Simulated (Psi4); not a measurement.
# C2H3S (SMILES C=[C]S): a chain of runs

Aim: a structure relaxation (UTPSS-D4/def2-SVP), then vibrational wavenumbers, then a single-point energy (UMP2/def2-TZVPP) of C2H3S. 

The calculation is run with Psi4 1.11.

## Step 1: The system as given

C2H3S: 6 atoms, total charge 0, spin state doublet. SMILES: `C=[C]S`. The coordinates come from a GFN2-xTB relaxation. The run starts from this shape.

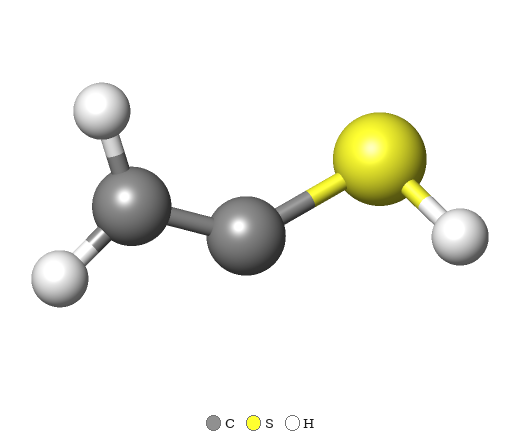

The structure, seen from a chosen angle (carbon grey, sulfur yellow, hydrogen white).

## Step 2: A geometry optimisation at UTPSS-D4/def2-SVP (density fitting) (run 1)

Input file calc.in:

```
memory 1600 MB

molecule {
  0 2
  C
  C 1 r2
  S 2 r3 1 a3
  H 1 r4 2 a4 3 d4
  H 1 r5 4 a5 2 d5
  H 3 r6 2 a6 1 d6

  r2 = 1.301204
  r3 = 1.691963
  a3 = 137.63409
  r4 = 1.079501
  a4 = 120.53846
  d4 = 170.51797
  r5 = 1.087917
  a5 = 115.01666
  d5 = -177.26205
  r6 = 1.342445
  a6 = 95.55273
  d6 = 140.13098
  units angstrom
}

set globals {
  reference    uks
  geom_maxiter 60
}

e_tot, wfn = optimize('tpss-d4/def2-SVP', return_wfn=True)
```

Run with:

```
$ psi4 -i calc.in -o calc.out -n 1
```

calc.out:

```text
[...]
  Running in c1 symmetry.
[...]
  Nuclear repulsion =   85.843440213277873
[...]
  Multiplicity = 2
[...]
  Nalpha       = 16
  Nbeta        = 15
[...]
    Number of basis functions: 61
[...]
   @DF-UKS iter   1:  -475.55311483487480    1.44924e-01   1.32740e-02 ADIIS/DIIS
[...]
   @DF-UKS iter   7:  -475.97160902490998   -3.80851e-12   7.88048e-09 DIIS
[...]
   @S^2 Observed:                7.570610302E-01
[...]
  @DF-UKS Final Energy:  -475.97160902490998
   => Energetics <=
    Nuclear Repulsion Energy =             84.6292662478178670
    One-Electron Energy =                -821.3016428532969258
    Two-Electron Energy =                 298.2965596490591906
    DFT Exchange-Correlation Energy =     -37.5911068605089227
    Empirical Dispersion Energy =          -0.0046852079812107
    VV10 Nonlocal Energy =                  0.0000000000000000
    Total Energy =                       -475.9716090249099807
[...]
  -Total Gradient:
     Atom            X                  Y                   Z
    ------   -----------------  -----------------  -----------------
       1       -0.000007518875     0.000035176681    -0.000159867026
       2        0.000016195828    -0.000036677355    -0.000004054925
       3        0.000013981334     0.000042461617     0.000036008018
       4        0.000000448431     0.000004567028     0.000083103586
       5       -0.000003359315    -0.000005874375     0.000084844906
       6        0.000001326192     0.000000028338    -0.000003635218
[...]
```

On the terminal:

```text
Optimizer: Optimization complete!
```

Run time: 52 s. Hardware: 1 thread of Intel Xeon 6975P-C (Granite Rapids), shared host; peak memory 0.75 GiB.

Steps, from the record of the run:

```tsv
step	energy from the first frame kept (eV)	largest force (eV/Å)
0	0.0000	1.2034
1	-0.0510	0.1882
2	-0.0542	0.1112
3	-0.0554	0.0609
4	-0.0557	0.0165
5	-0.0557	0.0084
```

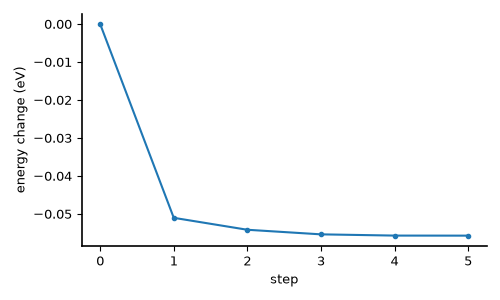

Energy along the run.

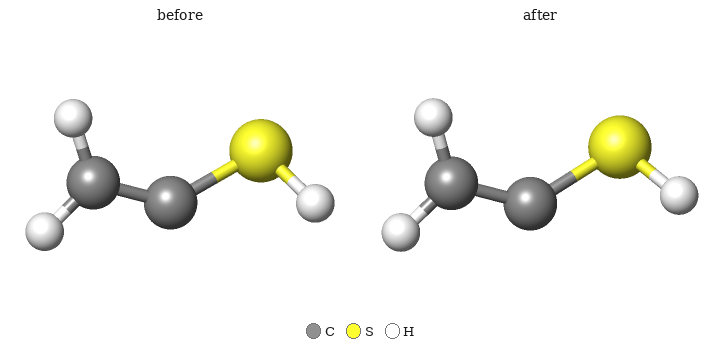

Before and after, at one scale.

After the run. Bond lengths: C1–C2 1.329 Å, C2–S3 1.717 Å, C1–H4 1.098 Å, C1–H5 1.103 Å, S3–H6 1.361 Å. Angles: C1–C2–S3 135.3°, C2–C1–H4 120.7°, C2–C1–H5 122.6°, C2–S3–H6 97.6°, H4–C1–H5 116.7°.

## Step 3: Vibrational wavenumbers at UTPSS-D4/def2-SVP (density fitting) (run 2)

Input file calc.py:

```python
import psi4

psi4.set_memory(1600000000)
psi4.set_num_threads(1)
psi4.core.set_output_file('psi4.out', False)

molecule = psi4.geometry("""
0 2
C     -0.397121     0.147307    -0.976565
C     -0.302292    -0.160828     0.312967
S      0.963258    -0.668751     1.355501
H     -1.379198     0.250770    -1.457694
H      0.487625     0.327559    -1.610408
H      0.632092     0.101145     2.427332
symmetry c1
""")

options = {'basis': 'def2-SVP', 'reference': 'uks', 't': 298.15, 'rotational_symmetry_number': 1}
psi4.set_options(options)

e = psi4.frequencies("tpss-d4")
print(f'tpss-d4 energy: {e:.10f} Eh')
```

Run with:

```
$ python calc.py
```

psi4.out:

```text
[...]
  Running in c1 symmetry.
[...]
  Nuclear repulsion =   84.629271195102490
[...]
  Multiplicity = 2
[...]
  Nalpha       = 16
  Nbeta        = 15
[...]
    Number of basis functions: 61
[...]
   @DF-UKS iter   1:  -475.57896187005167    5.40547e-02   1.28060e-02 ADIIS/DIIS
[...]
   @DF-UKS iter  17:  -475.97160686235111   -2.84217e-13   5.55348e-09 DIIS
[...]
   @S^2 Observed:                7.570586480E-01
[...]
  @DF-UKS Final Energy:  -475.97160686235111
   => Energetics <=
    Nuclear Repulsion Energy =             84.6430614113039184
    One-Electron Energy =                -821.3286028405165098
    Two-Electron Energy =                 298.3105740150516567
    DFT Exchange-Correlation Energy =     -37.5919537995336697
    Empirical Dispersion Energy =          -0.0046856486565840
    VV10 Nonlocal Energy =                  0.0000000000000000
    Total Energy =                       -475.9716068623511092
[...]
  -Total Gradient:
     Atom            X                  Y                   Z
    ------   -----------------  -----------------  -----------------
       1        0.000386879316     0.000140937046    -0.000598353014
       2        0.000138493575     0.000054004432    -0.000008109390
       3       -0.000200741395     0.000362708396     0.000555924495
       4       -0.000036014265    -0.000031110624     0.000108764219
       5       -0.000453064096    -0.000140752164     0.000562767779
       6        0.000132601360    -0.000366656829    -0.000576648144
[...]
  ==> Harmonic Vibrational Analysis <==
[...]
  Freq [cm^-1]                 272.3378            308.0145            552.1250
[...]
  IR activ [km/mol]            29.5000             11.1459              3.8076
[...]
  Freq [cm^-1]                 704.9982            855.6033            929.1654
[...]
  Freq [cm^-1]                 987.3532           1375.8602           1656.2871
[...]
```

Standard output:

```text
Warning: used thermodynamics relations inappropriate for low-frequency modes: ['272.3378' '308.0145' '552.1250']
tpss-d4 energy: -475.9716090260 Eh
```

Run time: 6 min. Hardware: 1 thread of Intel Xeon 6975P-C (Granite Rapids), shared host; peak memory 0.74 GiB.

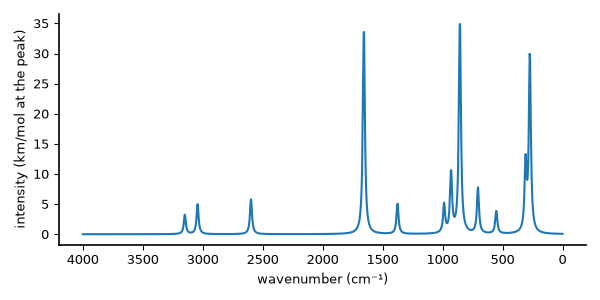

Harmonic infrared spectrum, unscaled, lines broadened by 10 cm⁻¹.

## Step 4: The energy at UMP2/def2-TZVPP (density fitting, density fitting for correlation) (run 3)

Input file input.in:

```
memory 1.6 GB

molecule molecule1 {
  0 2
  C     -0.397121     0.147307    -0.976565
  C     -0.302292    -0.160828     0.312967
  S      0.963258    -0.668751     1.355501
  H     -1.379198     0.250770    -1.457694
  H      0.487625     0.327559    -1.610408
  H      0.632092     0.101145     2.427332
  symmetry c1
}

set {
  basis           def2-TZVPP
  reference       uhf
  num_frozen_docc 7
}

e_tot = energy('mp2')
```

Run with:

```
$ psi4 input.in input.out -n 1
```

input.out:

```text
[...]
  Running in c1 symmetry.
[...]
  Nuclear repulsion =   84.629271195102490
[...]
  Multiplicity = 2
[...]
  Nalpha       = 16
  Nbeta        = 15
[...]
    Number of basis functions: 146
[...]
   @DF-UHF iter   1:  -474.84536161151533   -5.95313e-01   2.79658e-03 ADIIS/DIIS
[...]
   @DF-UHF iter  20:  -474.97040490163619   -1.18519e-10   9.42364e-09 DIIS
[...]
   @S^2 Observed:                9.752029457E-01
[...]
  @DF-UHF Final Energy:  -474.97040490163619
   => Energetics <=
    Nuclear Repulsion Energy =             84.6292711951024899
    One-Electron Energy =                -821.2716324783921209
    Two-Electron Energy =                 261.6719563816533878
    Total Energy =                       -474.9704049016361864
  UHF NO Occupations:
  HONO-2 :   14  A 1.9954926
  HONO-1 :   15  A 1.8926988
[...]
 Multipole Moments:
 ------------------------------------------------------------------------------------
     Multipole            Electronic (a.u.)      Nuclear  (a.u.)        Total (a.u.)
 ------------------------------------------------------------------------------------
 L = 1.  Multiply by 2.5417464519 to convert [e a0] to [Debye]
 Dipole X            :          1.2184899           -1.2833262           -0.0648363
 Dipole Y            :         -1.3447174            1.6230406            0.2783232
 Dipole Z            :          2.2044888           -2.2360617           -0.0315728
 Magnitude           :                                                    0.2875142
[...]
```

It took 2.2 s on 1 thread of Intel Xeon 6975P-C (Granite Rapids), shared host; peak memory 0.27 GiB.

## Step 5: Summary of results

| quantity | value |
| --- | --- |
| run 1, UTPSS-D4/def2-SVP: total energy at the end | -475.97161 Eh |
| run 1, UTPSS-D4/def2-SVP: dipole moment | 0.69 D |
| run 1, UTPSS-D4/def2-SVP: HOMO energy (highest over α and β) | -4.88 eV |
| run 1, UTPSS-D4/def2-SVP: LUMO energy (lowest over α and β) | -2.85 eV |
| run 1, UTPSS-D4/def2-SVP: dispersion energy | -12.30 kJ/mol |
| run 1, UTPSS-D4/def2-SVP: ⟨S²⟩ | 0.757 |
| run 2, UTPSS-D4/def2-SVP: lowest harmonic wavenumber | 272 cm⁻¹ |
| run 2, UTPSS-D4/def2-SVP: highest harmonic wavenumber | 3149 cm⁻¹ |
| run 2, UTPSS-D4/def2-SVP: zero-point energy | 98.3 kJ/mol |
| run 2, UTPSS-D4/def2-SVP: ideal-gas entropy at 298.15 K (symmetry number 1 as used) | 66.1 cal/(mol K) |
| run 3, UMP2/def2-TZVPP: total energy | -475.42545 Eh |
| run 3, UMP2/def2-TZVPP: HOMO energy (Hartree–Fock orbitals) (highest over α and β) | -9.12 eV |
| run 3, UMP2/def2-TZVPP: LUMO energy (Hartree–Fock orbitals) (lowest over α and β) | 2.45 eV |
| run 3, UMP2/def2-TZVPP: correlation energy (7 core orbitals frozen) | -455.0 mEh |
| run 3, UMP2/def2-TZVPP: ⟨S²⟩ of the reference determinant | 0.975 |

**Reading.** The optimisation (run 1, UTPSS-D4/def2-SVP) took 6 steps and changed the energy by -0.056 eV. All 12 modes (run 2, UTPSS-D4/def2-SVP) are real, so the shape is a minimum at this level. ⟨S²⟩ (run 3, UMP2/def2-TZVPP) is 0.98 where a pure doublet has 0.75: the reference is spin-contaminated.
